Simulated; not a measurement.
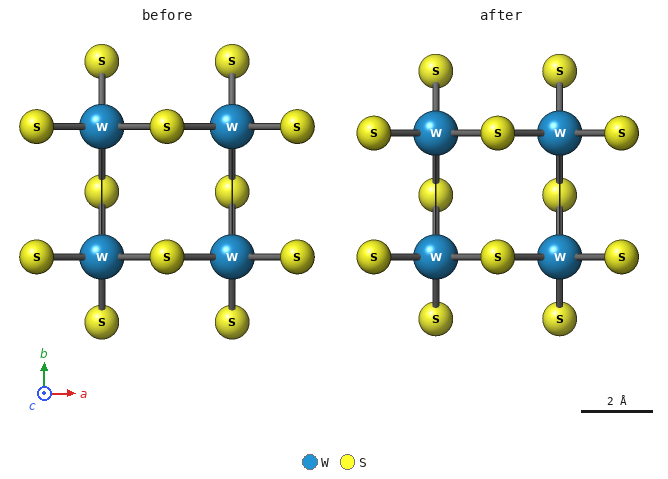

The structure of a crystal of WS2 (a generated structure, set up in P-4m2) (coarse preliminary run) before (left) and after (right) a relaxation, at one scale.

Style: ball-and-stick. Shown: the cell of the calculation, along the c axis.

All numbers below come from DFT PBE, scalar-relativistic, plane waves, PAW.

The input:
```yaml
crystal:
  lattice:
    - [3.6932153257, 0.0, 0.0]
    - [0.0, 3.6932153257, 0.0]
    - [0.0, 0.0, 6.1248506683]
  atoms:
    - { symbol: W, position: [0.0, 0.0, 0.0], spin: 0.38 }
    - { symbol: S, position: [0.5, 0.0, 0.216883915] }
    - { symbol: S, position: [0.0, 0.5, 0.783116085] }
basis:
  ecutwfc: 420
kpoints:
  mp_grid: { grid: [6, 6, 4] }
hamiltonian:
  xc: pbe
scf:
  occupations: { method: gaussian, width: 0.1 }
  lower_state_search: "off"
output:
  forces: true
  stress: true
  eigenvalues: true
  populations: true
magnetization:
  spin_polarized: true
relax:
  adjacent_minimum: "off"
  f_tol: 0.04
  max_steps: 70
  cell: { stress_tol: 0.4 }
```

Launched with:
```bash
dft run input.yaml --threads 1 --pin off --max-ram 2048MiB --backend cpu --events-out ev --progress --plain --runs-dir out
```

What changed between the two?

Answer. After 5 accepted moves (6 points after the start) the energy has fallen by 11.8 meV per atom. Largest force component: 0.078 eV/Å at the start, 0.0078 eV/Å at the end. Pressure: −0.55 GPa at the start and −0.01 GPa at the end. At 1 point the geometry stayed and the basis and grid were re-selected for the new cell (energy shift of 0.2 meV per atom at most each time). The largest moves relative to the cell, 0.082 Å, are those of S2 and S3. S3 goes along −c. W stays in place. Cell: a = b 3.693 → 3.508 Å (−5.0 %), c 6.125 → 6.280 Å (+2.5 %). Volume −7.5 %. Among the angles between lasting bonds that change: W1–S3–W1 108.5° → 101.1°, S2–W1–S2 108.5° → 101.1°, S2–W1–S3 109.9° → 113.8°. The space group stays P-4m2 (No. 115). The program noted that the starting moments weren't kept. The run may lie on a higher electronic state than the lowest, so the end point isn't shown to be the ground-state structure. Cost: 85 s on 1 thread of Arm Neoverse V2, on a shared host, peak memory 0.4 GiB.
